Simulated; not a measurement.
Density-of-states calculation of SrCo₃ (part 1 of 2)

SrCo₃ (4 atoms in the cell), computed with DFT PBE, spin-orbit coupling, plane waves, PAW.

The structure was built on a prototype by a generator; it need not be a known phase. Figures and captions count atoms from 1; the log counts them from 0 in places.

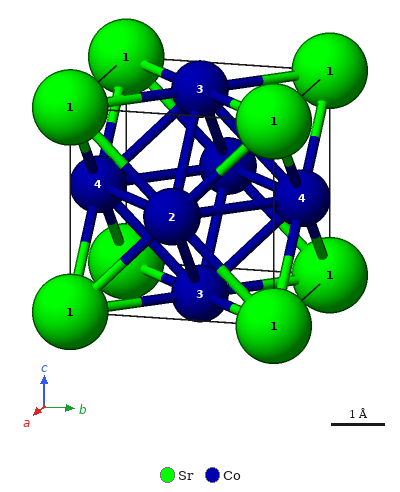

Figure 1. The input geometry (ball-and-stick view of the cell of the calculation, seen slightly off an axis; atoms are numbered from 1 in the order of the input). An atom can appear more than once, as a periodic image.

The input
```yaml
crystal:
  lattice:
    - [4.0068273888, 0.0, 0.0]
    - [0.0, 4.0068273888, 0.0]
    - [0.0, 0.0, 4.0068273888]
  atoms:
    - { symbol: Sr, position: [0.0, 0.0, 0.0] }
    - { symbol: Co, position: [0.0, 0.5, 0.5], spin: 1.5, spin_axis: [0.0, 0.0, 1.0] }
    - { symbol: Co, position: [0.5, 0.5, 0.0], spin: 1.5, spin_axis: [0.0, 0.0, 1.0] }
    - { symbol: Co, position: [0.5, 0.0, 0.5], spin: 1.5, spin_axis: [0.0, 0.0, 1.0] }
basis:
  ecutwfc: 420
  ecutrho_ratio: 4
kpoints:
  mp_grid: { grid: [8, 8, 8] }
hamiltonian:
  xc: pbe
scf:
  occupations: { method: gaussian, width: 0.05 }
output:
  forces: true
  stress: true
  eigenvalues: true
  populations: true
  dos: { projected: true, de: 0.02 }
  write_density: true
  write_potential: true
  elf: true
  volumetric_format: npy
magnetization:
  noncollinear: true
  spin_orbit: true
```

Launched with:
```bash
dft run input.yaml --threads 2 --pin off --max-ram 2662MiB --backend cpu --events-out ev --progress --plain --runs-dir out
```

Output
```
Warning: output.stress: scf.convergence.dr2_threshold = 1e-7 eV (the SCF's general default) is looser than the 4e-10 eV advised for a printed stress (1e-10 eV for each atom of the cell: 4). What an SCF threshold leaves in a stress goes as its square root, and in the free energy as the threshold itself, and one threshold admits the most on a small cell: of the crystals measured, under no hybrid functional and no lock of the moments, on runs that ended without the residual-converged pass, on stresses that held no estimate of that error, the worst erred by over 100 MPa in a component at 1e-7 eV an atom and by under 5 at 1e-10. Set scf.convergence.dr2_threshold to 4e-10 eV or tighter. The threshold is an SCF's pass mark: one that does not reach it within its budget of iterations ends unconverged, or closes short of it on a stop that the run arms, and scf.convergence.dr2_threshold's page says what that costs each kind of run
Engine: dft, aarch64-unknown-linux-gnu
Pseudopotentials: kind: paw_fr
Pseudopotential: Sr, paw_fr, valence charge 10, recommended cutoff 420 eV (normal), Sr.paw#standard-fr
Pseudopotential: Co, paw_fr, valence charge 17, recommended cutoff 420 eV (normal), Co.paw#standard-fr
Functional definition: PBE
  parameter kappa = 0.804
  parameter beta = 0.06672455060314922
  exchange = pbe_x(kappa = kappa, mu = beta*pi^2/3)
  correlation = pbe_c(beta = beta)
Crystal: 4 atoms, lattice volume = 64.328 Å³
Basis set: ecut = 420 eV, 1237 PW (Γ), exchange–correlation on 54×54×54 points (8 copies of the dense FFT grid, shifted against one another)
Bands: 74, of which v1, the nominal top of the filled ones, is band 61 counted from 1 (60 counted from 0)
Symmetry: 8 space group operations + 8 with time reversal
Magnetic group: BNS 123.345 (UNI 1005), of the structure as read, at distance tolerance 4.0e-5 Å
k-points: 75 of 512 (time reversal used)
Projection manifold: j_resolved (fully-relativistic pseudo-atomic orbitals)
Non-local potential: Sr, projectors of the file, l = 0: 3, l = 1: 4, l = 2: 4
Non-local potential: Co, projectors of the file, l = 0: 3, l = 1: 4, l = 2: 6, l = 3: 2
PAW form: soft (Blöchl's): semilocal exchange-correlation on the pseudo side does not see the compensation charge
PAW one-centre angular grid: Sr, 110 points (default); XC on 64 Gauss nodes
PAW one-centre angular grid: Co, 590 points (default); XC on 64 Gauss nodes
Initial density: superposition of atomic densities (chi_scale 0.1, normalization cell, long waves kept (reshape's long-wave potential 0.00 eV rms))
Starting moments: Σ|m| = 4.5 μB on 3 of 4 sites
Initial wavefunctions: pseudopotential atomic-orbital guess
Functional: x = pbe(κ = 0.804, μ = 0.2195149727645171), c = pbe(β = 0.06672455060314922)
SCF iter   1: F=—  HF=-18920.833956 eV  |F-HF|=—  |Δ(HF+E_count)|=         —  Δρ=9.84e-2  dr2=4.26e0  dr2_m=4.80e-1  ethr=3.10e-3  |M|=4.47e0 ∫|m|=4.77e0 μB  |m|>n=0.0e0 m-floor=0.0e0 τ_xc=0.0e0 mc-row=0.0e0  β_m=1.00  ⟨swp⟩=9.1  Hψ=29169  notcnv=0  defer=20
preconditioner: auto → Kerker (q_TF=auto, 2.704 Å⁻¹)  [metal: Δε(μ)=0.003 eV  Ē_g=6.143 eV  σ=0.050 eV  W_gap=0.03  n_scr=18 (ndim 8)  ℏωp=27.4 eV  f_vac=0.000  D(μ)=8.96/eV (n_scr^D=146)]
spin=Noncollinear: Kerker preconditioning applied to the charge; magnetization (m_x, m_y, m_z) channels mix plain (no charge-response kernel on spin).
SCF iter   2: F=—  HF=-18920.370566 eV  |F-HF|=—  |Δ(HF+E_count)|=   4.63e-1  Δρ=3.69e-2  dr2=5.13e-1  dr2_m=1.42e-2  ethr=3.10e-3  |M|=4.15e0 ∫|m|=4.73e0 μB  |m|>n=0.0e0 m-floor=0.0e0 τ_xc=1.0e-3 mc-row=0.0e0  β_m=0.30  ⟨swp⟩=2.3  Hψ=9234  notcnv=0  defer=342
SCF iter   3: F=—  HF=-18920.419215 eV  |F-HF|=—  |Δ(HF+E_count)|=   4.86e-2  Δρ=2.66e-2  dr2=3.91e-1  dr2_m=1.85e-2  ethr=8.41e-4  |M|=4.19e0 ∫|m|=4.83e0 μB  |m|>n=0.0e0 m-floor=0.0e0 τ_xc=2.1e-3 mc-row=0.0e0  β_m=0.30  ⟨swp⟩=2.0  Hψ=8200  notcnv=0  defer=343
SCF iter   4: F=—  HF=-18920.497754 eV  |F-HF|=—  |Δ(HF+E_count)|=   7.85e-2  Δρ=6.06e-2  dr2=2.18e0  dr2_m=2.74e-1  ethr=6.41e-4  |M|=4.18e0 ∫|m|=4.85e0 μB  |m|>n=0.0e0 m-floor=0.0e0 τ_xc=2.9e-3 mc-row=0.0e0  β_m=0.30  ⟨swp⟩=2.1  Hψ=7514  notcnv=0  defer=343
SCF iter   5: F=—  HF=-18920.492315 eV  |F-HF|=—  |Δ(HF+E_count)|=   5.44e-3  Δρ=2.02e-2  dr2=1.67e-1  dr2_m=1.12e-2  ethr=6.41e-4  |M|=4.15e0 ∫|m|=4.83e0 μB  |m|>n=0.0e0 m-floor=0.0e0 τ_xc=3.4e-3 mc-row=0.0e0  β_m=0.30  ⟨swp⟩=2.3  Hψ=8319  notcnv=0  defer=353
SCF iter   6: F=—  HF=-18920.505347 eV  |F-HF|=—  |Δ(HF+E_count)|=   1.30e-2  Δρ=2.51e-2  dr2=3.14e-1  dr2_m=7.59e-2  ethr=2.73e-4  |M|=4.18e0 ∫|m|=4.88e0 μB  |m|>n=0.0e0 m-floor=0.0e0 τ_xc=3.9e-3 mc-row=0.0e0  β_m=0.30  ⟨swp⟩=2.1  Hψ=7423  notcnv=0  defer=365
SCF iter   7: F=—  HF=-18920.496757 eV  |F-HF|=—  |Δ(HF+E_count)|=   8.59e-3  Δρ=1.26e-2  dr2=8.27e-2  dr2_m=2.33e-2  ethr=2.73e-4  |M|=4.16e0 ∫|m|=4.88e0 μB  |m|>n=0.0e0 m-floor=0.0e0 τ_xc=4.4e-3 mc-row=0.0e0  β_m=0.30  ⟨swp⟩=2.1  Hψ=7525  notcnv=0  defer=373
SCF iter   8: F=—  HF=-18920.504024 eV  |F-HF|=—  |Δ(HF+E_count)|=   7.27e-3  Δρ=6.99e-3  dr2=2.40e-2  dr2_m=5.00e-3  ethr=1.36e-4  |M|=4.17e0 ∫|m|=4.91e0 μB  |m|>n=0.0e0 m-floor=0.0e0 τ_xc=4.9e-3 mc-row=0.0e0  β_m=0.30  ⟨swp⟩=2.1  Hψ=6628  notcnv=0  defer=359
Mixer restart at iter 8: flushing history
spin-set hold released at iteration 8 (site moments contracting): the magnetisation degrees of freedom join the quasi-Newton model from the next iteration; the mixer history was flushed
SCF iter   9: F=—  HF=-18920.515537 eV  |F-HF|=—  |Δ(HF+E_count)|=   1.15e-2  Δρ=2.06e-2  dr2=2.53e-1  dr2_m=4.05e-2  ethr=3.94e-5  |M|=4.17e0 ∫|m|=4.92e0 μB  |m|>n=0.0e0 m-floor=0.0e0 τ_xc=5.3e-3 mc-row=0.0e0  β_m=0.12  ⟨swp⟩=2.0  Hψ=7767  notcnv=0  defer=359  recentre
SCF iter  10: F=—  HF=-18920.507495 eV  |F-HF|=—  |Δ(HF+E_count)|=   8.04e-3  Δρ=6.75e-3  dr2=2.29e-2  dr2_m=4.55e-3  ethr=3.94e-5  |M|=4.17e0 ∫|m|=4.92e0 μB  |m|>n=0.0e0 m-floor=0.0e0 τ_xc=5.2e-3 mc-row=0.0e0  β_m=0.02  ⟨swp⟩=2.0  Hψ=7762  notcnv=0  defer=365
SCF iter  11: F=—  HF=-18920.509525 eV  |F-HF|=—  |Δ(HF+E_count)|=   2.03e-3  Δρ=4.60e-3  dr2=2.00e-3  dr2_m=3.15e-3  ethr=3.76e-5  |M|=4.17e0 ∫|m|=4.92e0 μB  |m|>n=0.0e0 m-floor=0.0e0 τ_xc=5.4e-3 mc-row=0.0e0  β_m=0.03  ⟨swp⟩=1.0  Hψ=5424  notcnv=0  defer=365
SCF iter  12: F=—  HF=-18920.513290 eV  |F-HF|=—  |Δ(HF+E_count)|=   3.77e-3  Δρ=4.00e-3  dr2=8.59e-4  dr2_m=2.39e-3  ethr=3.28e-6  |M|=4.16e0 ∫|m|=4.93e0 μB  |m|>n=0.0e0 m-floor=0.0e0 τ_xc=5.7e-3 mc-row=0.0e0  β_m=0.31  ⟨swp⟩=2.0  Hψ=7392  notcnv=0  defer=365
SCF iter  13: F=—  HF=-18920.519649 eV  |F-HF|=—  |Δ(HF+E_count)|=   6.36e-3  Δρ=2.55e-3  dr2=1.98e-3  dr2_m=7.93e-4  ethr=1.41e-6  |M|=4.16e0 ∫|m|=4.96e0 μB  |m|>n=0.0e0 m-floor=0.0e0 τ_xc=6.9e-3 mc-row=0.0e0  β_m=0.64  ⟨swp⟩=2.0  Hψ=9952  notcnv=0  defer=365
SCF iter  14: F=—  HF=-18920.521552 eV  |F-HF|=—  |Δ(HF+E_count)|=   1.90e-3  Δρ=1.12e-3  dr2=5.40e-4  dr2_m=7.92e-5  ethr=1.41e-6  |M|=4.16e0 ∫|m|=4.98e0 μB  |m|>n=0.0e0 m-floor=0.0e0 τ_xc=8.2e-3 mc-row=0.0e0  β_m=0.82  ⟨swp⟩=2.0  Hψ=10436  notcnv=0  defer=365
SCF iter  15: F=—  HF=-18920.521601 eV  |F-HF|=—  |Δ(HF+E_count)|=   4.90e-5  Δρ=1.38e-4  dr2=1.10e-5  dr2_m=2.42e-6  ethr=8.86e-7  |M|=4.16e0 ∫|m|=4.98e0 μB  |m|>n=0.0e0 m-floor=0.0e0 τ_xc=8.5e-3 mc-row=0.0e0  β_m=0.89  ⟨swp⟩=2.0  Hψ=7061  notcnv=0  defer=365
SCF iter  16: F=—  HF=-18920.521619 eV  |F-HF|=—  |Δ(HF+E_count)|=   1.75e-5  Δρ=2.21e-4  dr2=2.27e-5  dr2_m=4.05e-7  ethr=1.80e-8  |M|=4.16e0 ∫|m|=4.98e0 μB  |m|>n=0.0e0 m-floor=0.0e0 τ_xc=8.6e-3 mc-row=0.0e0  β_m=0.89  ⟨swp⟩=2.0  Hψ=9784  notcnv=0  defer=365
SCF iter  17: F=—  HF=-18920.521617 eV  |F-HF|=—  |Δ(HF+E_count)|=   1.52e-6  Δρ=1.56e-4  dr2=1.06e-5  dr2_m=9.73e-7  ethr=1.80e-8  |M|=4.16e0 ∫|m|=4.98e0 μB  |m|>n=0.0e0 m-floor=0.0e0 τ_xc=8.6e-3 mc-row=0.0e0  β_m=0.85  ⟨swp⟩=2.0  Hψ=7257  notcnv=0  defer=365
SCF iter  18: F=—  HF=-18920.521617 eV  |F-HF|=—  |Δ(HF+E_count)|=   5.92e-7  Δρ=4.23e-5  dr2=7.69e-7  dr2_m=8.27e-8  ethr=1.74e-8  |M|=4.16e0 ∫|m|=4.98e0 μB  |m|>n=0.0e0 m-floor=0.0e0 τ_xc=8.6e-3 mc-row=0.0e0  β_m=0.92  ⟨swp⟩=1.8  Hψ=5680  notcnv=0  defer=365
SCF iter  19: F=—  HF=-18920.521617 eV  |F-HF|=—  |Δ(HF+E_count)|=   3.34e-8  Δρ=1.75e-5  dr2=1.24e-7  dr2_m=4.42e-9  ethr=1.26e-9  |M|=4.16e0 ∫|m|=4.98e0 μB  |m|>n=0.0e0 m-floor=0.0e0 τ_xc=8.6e-3 mc-row=0.0e0  β_m=0.96  ⟨swp⟩=1.3  Hψ=5184  notcnv=0  defer=365
SCF iter  20: F=-18920.521617 eV  HF=-18920.521617 eV  |F-HF|=9.93e-9  |Δ(HF+E_count)|=   1.34e-8  Δρ=4.54e-6  dr2=1.10e-8  dr2_m=7.78e-10  ethr=1.64e-10  |M|=4.16e0 ∫|m|=4.98e0 μB  |m|>n=0.0e0 m-floor=0.0e0 τ_xc=8.6e-3 mc-row=0.0e0  ⟨swp⟩=15.1  Hψ=38843  notcnv=0
SCF 1 converged in 20 iterations: F = -18920.521617 eV  dr2 = 1.10e-8
  greatest PAW one-centre occupation: 1.001 electrons in one spin orbital (limit 2), on the Co atom at site 1 (counted from 0), in its partial waves of l = 1
```

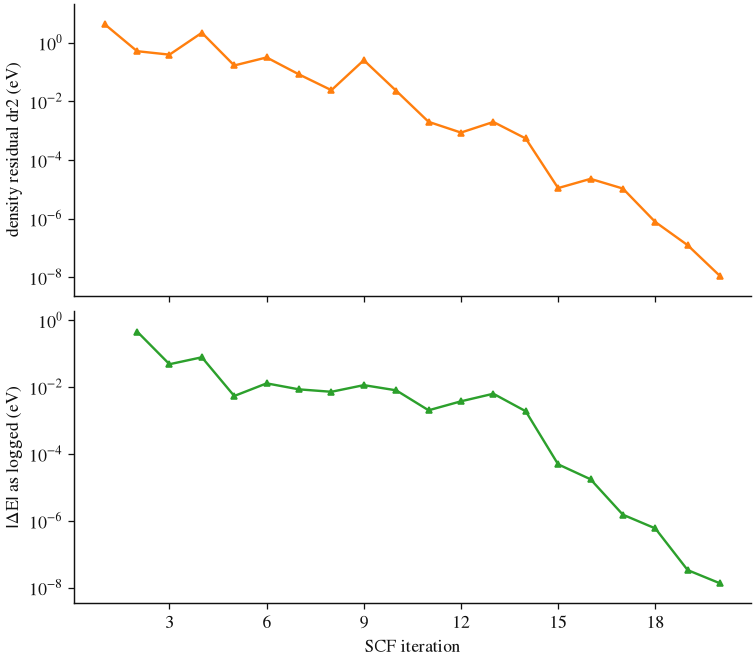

Figure 2. Convergence of the self-consistent field: density residual dr2 and size of the energy change against the SCF iteration. The residual falls unevenly and jumps up by a factor of two or more 4 times on the way down.

```
SCF converged after 20 iterations
Magnetization: |M| = 4.1591 μB,  M = (+0.0000, +0.0000, +4.1591) μB
Absolute magnetization: 4.9819 μB (∫|m|, with the PAW one-centre terms)
  site 0: m = (+0.0000, -0.0000, -0.0965) μB, |m| = 0.0965 μB  (R = 1.17 Å)
  site 1: m = (-0.0000, -0.0000, +1.5117) μB, |m| = 1.5117 μB  (R = 1.17 Å)
  site 2: m = (+0.0000, +0.0000, +1.5138) μB, |m| = 1.5138 μB  (R = 1.17 Å)
  site 3: m = (+0.0000, -0.0000, +1.5117) μB, |m| = 1.5117 μB  (R = 1.17 Å)
Free energy (F): -18920.521617 eV
Harris-Foulkes:  -18920.521617 eV  (|F-HF|=9.93e-9)
Internal energy: -18920.515359 eV  (E = F + TS)
E sigma→0 (E₀):  -18920.518488 eV
Entropy (-TS):   -0.006258 eV (-1.565 meV/atom)
Fermi energy:    13.461483 eV
```

Cost: the PBE single point with spin-orbit coupling behind this (4 atoms in its input) took 2.3 min of wall time on 2 threads of Arm Neoverse V2, with a peak memory of 0.93 GiB. The host was shared, and the program was a development build.
